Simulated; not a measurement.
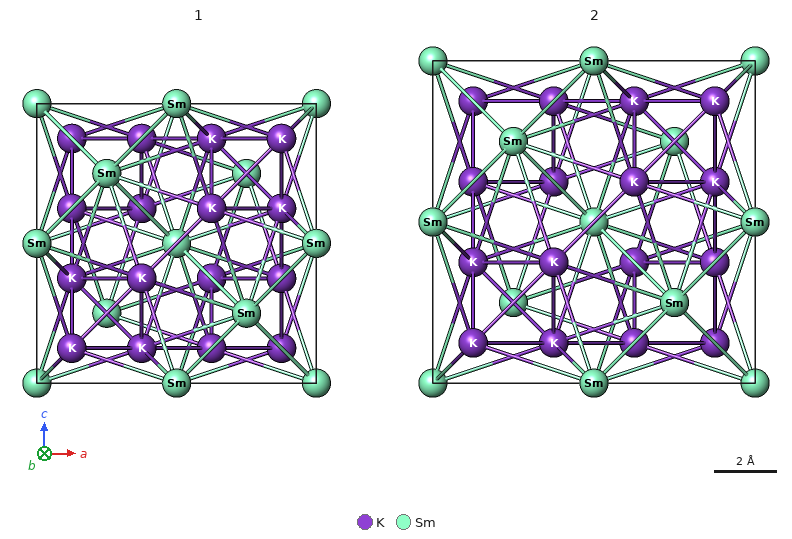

Two geometries of a crystal of K₂Sm (a generated structure, set up in Fd-3m) (coarse preliminary run), drawn at one scale. One is the start of a relaxation, the other its converged end. A ball-and-stick model of the conventional cell (4 times the calculation's cell), seen along the b axis. Lengths and directions refer to the drawn axes.

All numbers below come from DFT PBE, scalar-relativistic, plane waves, PAW; 4f electrons in the core of a trivalent norm-conserving potential. Set-up: plane-wave cutoff 690 eV; k-point mesh 4 × 4 × 4; occupations gaussian; smearing width 0.1 eV; no spin polarisation; cell and atoms relaxed; force threshold 0.04 eV/Å; at most 70 steps.

### Which of the two is the end point?

Structure 2 is the relaxed one. Over 4 accepted moves (6 points after the start) the energy falls by 352 meV per atom. All forces vanish by symmetry, so only the cell relaxes. Pressure: 9.00 GPa at the start and 0.04 GPa at the end. At 2 points the geometry stayed and the basis and grid were re-selected for the new cell (energy shift of 7.7 meV per atom at most each time). No atom moves by more than 0.005 Å relative to the cell. The drawn cell changes as follows: a = b = c 9.145 → 10.541 Å (+15.3 %); the volume changes by +53.1 %. Among the contacts that change: Sm–Sm 3.960 → 4.564 Å, K–Sm 3.791 → 4.370 Å, K–K 3.233 → 3.727 Å. The space group stays Fd-3m (No. 227). Cost: 73 s on 1 thread of Arm Neoverse V1, on a shared host, peak memory 0.6 GiB.
